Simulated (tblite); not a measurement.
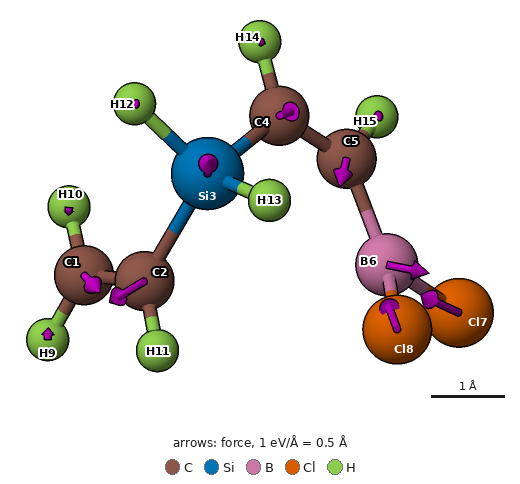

Starting geometry of C$_{4}$H$_{7}$BCl$_{2}$Si with the computed forces as purple arrows. Style: ball-and-stick. Shown from a free direction.

Level of theory: GFN2-xTB geometry optimisation, gas phase (tblite). 

Q: Is this structure relaxed? If not, where do the atoms go?

A: It isn't relaxed: the largest force vector, on Cl8, is 1.97 eV/Å. The final displacements have little in common with the starting forces (cosine between the two patterns 0.15). The energy falls by 47.5 kJ/mol in 170 geometry steps. H10 moves most after the best rigid fit: 1.42 Å. Largest moves by element: H 1.42 Å, Cl 0.77 Å, C 0.51 Å, B 0.21 Å, Si 0.17 Å. Some distances before and after: Si3–Cl8 3.420 → 3.188 Å, B6–Cl8 1.849 → 1.719 Å, B6–Cl7 1.848 → 1.726 Å, C2–Si3 1.836 → 1.885 Å. Among the angles between lasting bonds that change: C1–C2–Si3 121.0° → 125.7°, C4–Si3–H12 108.9° → 104.8°, Si3–C2–H11 119.7° → 116.0°. Among other motions, groups turn about C2–Si3 by about 55°.

Run time: the GFN2-xTB geometry optimisation behind this (15 atoms in its input) needed 2.7 s of wall time on one thread of Arm Neoverse N1, with a peak memory of 0.18 GiB. The host was shared, so the time is rough.
